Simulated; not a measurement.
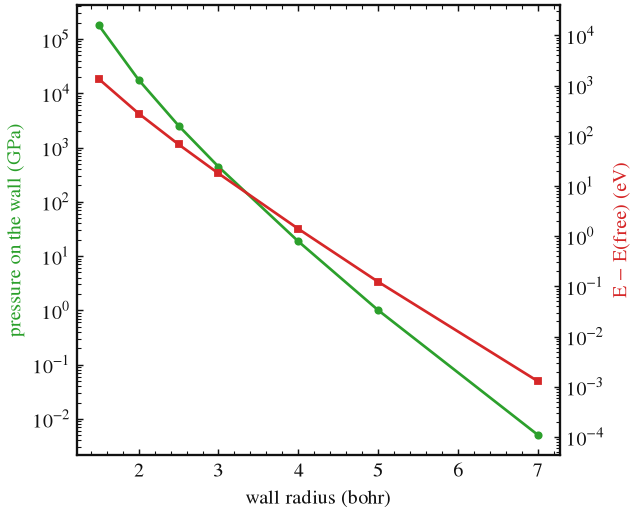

Md²⁺ (Z = 101, 99 electrons) in the configuration [Rn] 5f13 (high spin). It is put inside a hard spherical wall of varying radius. Level of theory: scalar-relativistic Kohn-Sham, PBE, spin-polarised, spherical densities, finite nucleus. Computed with the in-house radial solver. The plot shows the pressure on the wall (left axis) and the energy above the free species (right axis).

Read the pressure and the energy cost of confinement.

Answer. The pressure grows from 0.0051 GPa at 7 bohr through 440 GPa at 3 bohr to 180000 GPa at 1.5 bohr, and the energy above the free species from 0.00129 eV through 17.8 eV to 1357 eV. The pressure is −dE/dV with V = 4πR³/3.

Run times: 10 timed runs behind this took 0.37 to 0.49 s of wall time each (median 0.45 s), on one thread of Arm Neoverse N1. The hosts were shared with other jobs.
